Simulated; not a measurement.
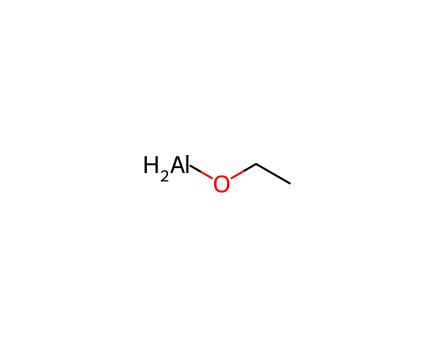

2D structure.

Transcribe the drawing into SMILES.

CC[O][AlH2]

Give the formula, hydrogens included.

C2H7AlO.

An optimisation with PBE0-D4/def2-TZVP gave a structure of which point group?

C1. Other conformers may differ.

More results for the same structure follow; atom numbers are the same in all pictures, views and colours differ. The computed structure is the end point of a PBE0-D4/def2-TZVP optimisation.

## Shape

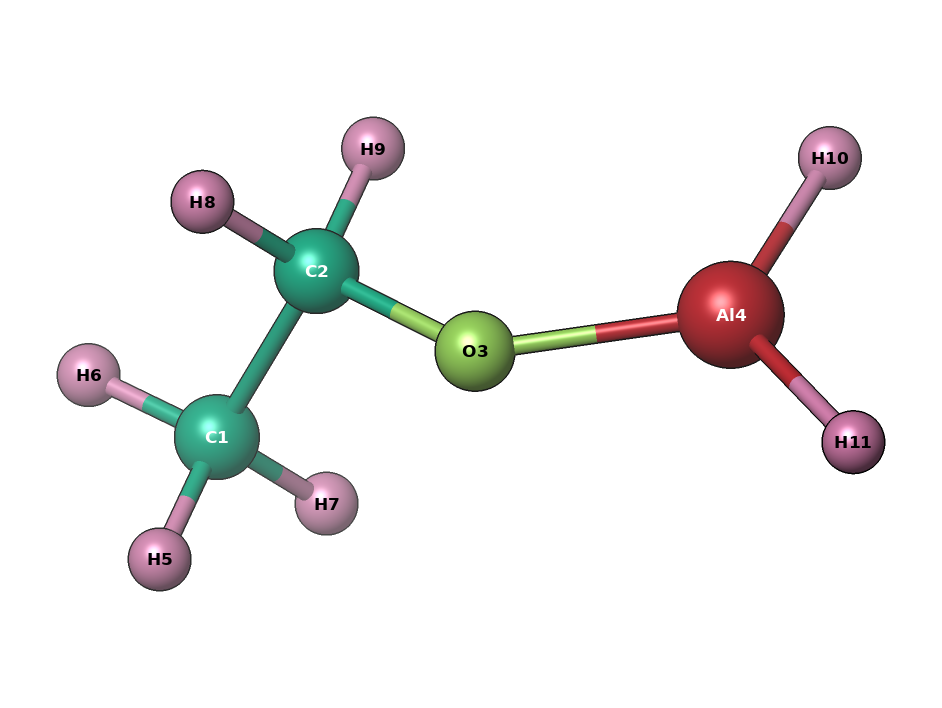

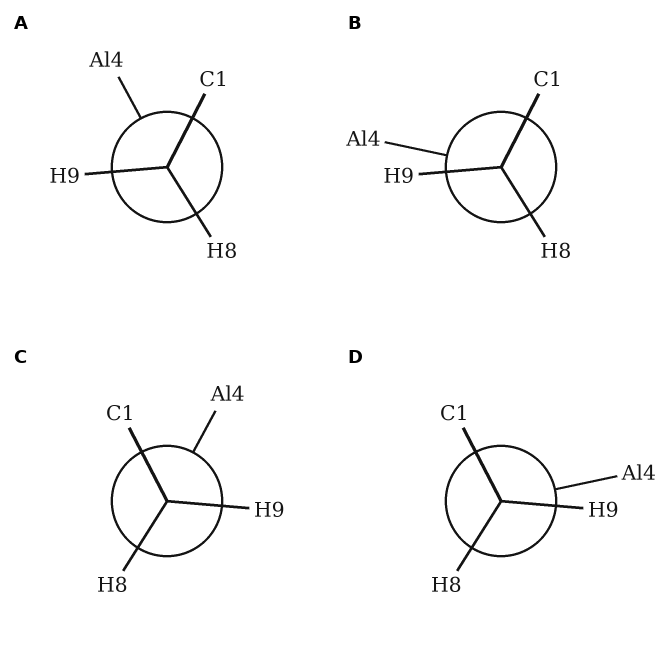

Depth is shown by fading: the farther an atom, the more it takes the colour of the background. Bonds that would overlap in a projection are set slightly apart.

Which Newman projection shows the view along C2–O3, with C2 in front?

D. The torsion angle C1–C2–O3–Al4 is 116°, anticlinal.

## Vibrations

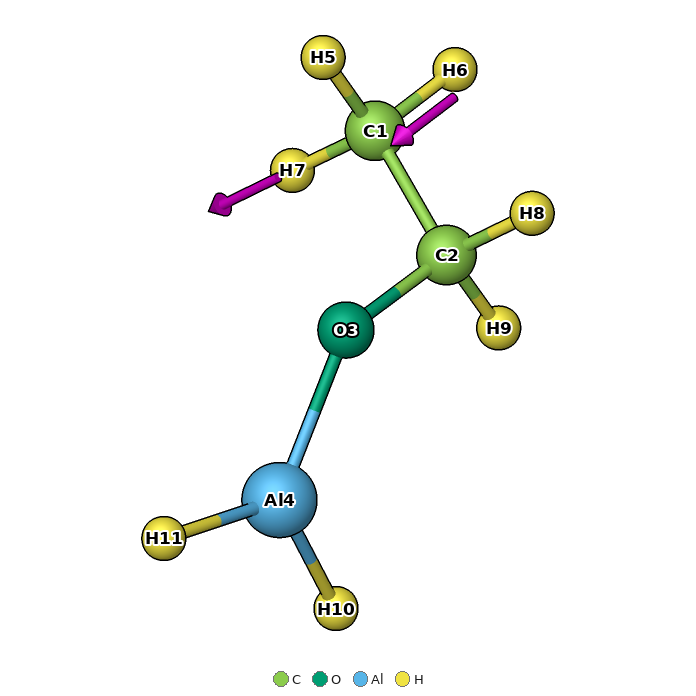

The arrows show one normal mode. Harmonic vibrations computed with RKS PBE0-D4/def2-TZVP at a stationary point of the same level.

What kind of motion is it?

Mostly out-of-phase stretching of 2 C–H bonds.

Estimate its harmonic wavenumber.

3124 cm⁻¹; it is mode 26 of 27 counted from the lowest.

## Dipole moment

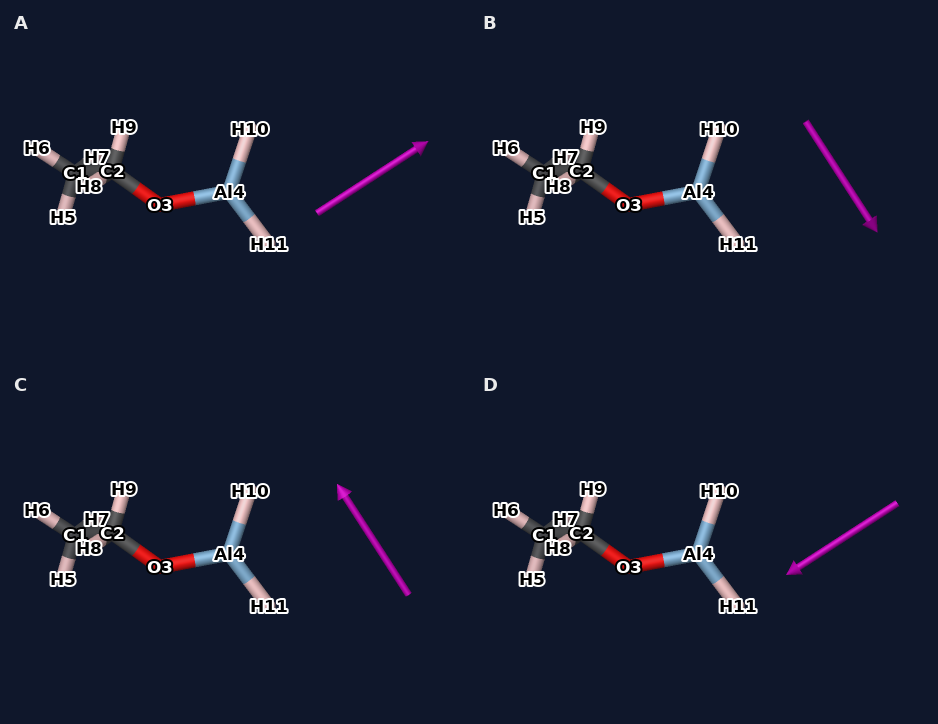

The same molecule four times, each with an arrow. Level of theory: RKS PBE0-D4/def2-TZVP.

Which arrow points along the dipole moment, from the negative to the positive end?

C. The dipole moment is 0.92 D; it points from the side of H11 to the side of H6 (the outermost atoms at the two ends).

## Charges

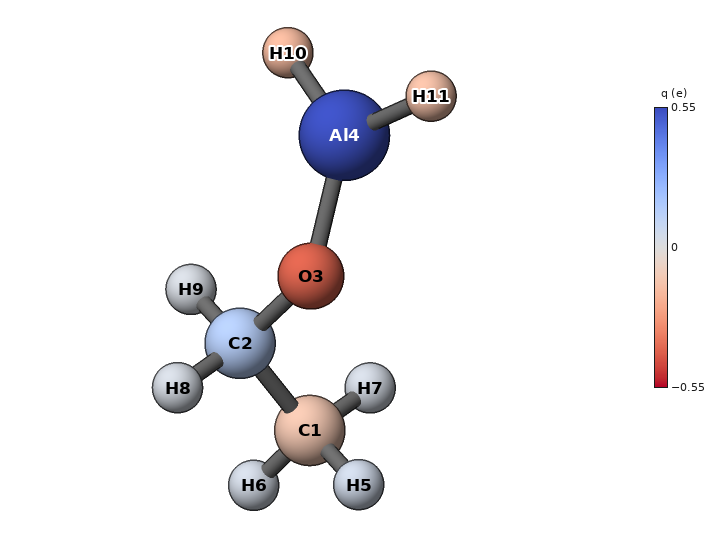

Atoms are coloured by their Mulliken charges. Level of theory: RKS r2SCAN-D4/def2-TZVPP.

Which atom carries the highest charge (most positive or least negative)?

Al4 (0.53 e).

And the lowest?

O3 (−0.40 e).

List the Mulliken charges.

| atom | value (e) |
| --- | --- |
| C1 | −0.12 |
| C2 | 0.14 |
| O3 | −0.40 |
| Al4 | 0.53 |
| H5 | 0.05 |
| H6 | 0.03 |
| H7 | 0.03 |
| H8 | 0.03 |
| H9 | 0.02 |
| H10 | −0.17 |
| H11 | −0.15 |

Mulliken values depend strongly on the basis set and can even reverse the polarity of a bond.

Wall time of the runs with 11 atoms in the input: r2SCAN-D4/def2-TZVPP single point, 7.5 s; PBE0-D4/def2-TZVP relaxation, 45 s; PBE0-D4/def2-TZVP vibrational analysis, 3.3 min. They ran on 2 threads (processor not recorded). The times give a sense of scale, and aren't a controlled comparison. The program was a development build.
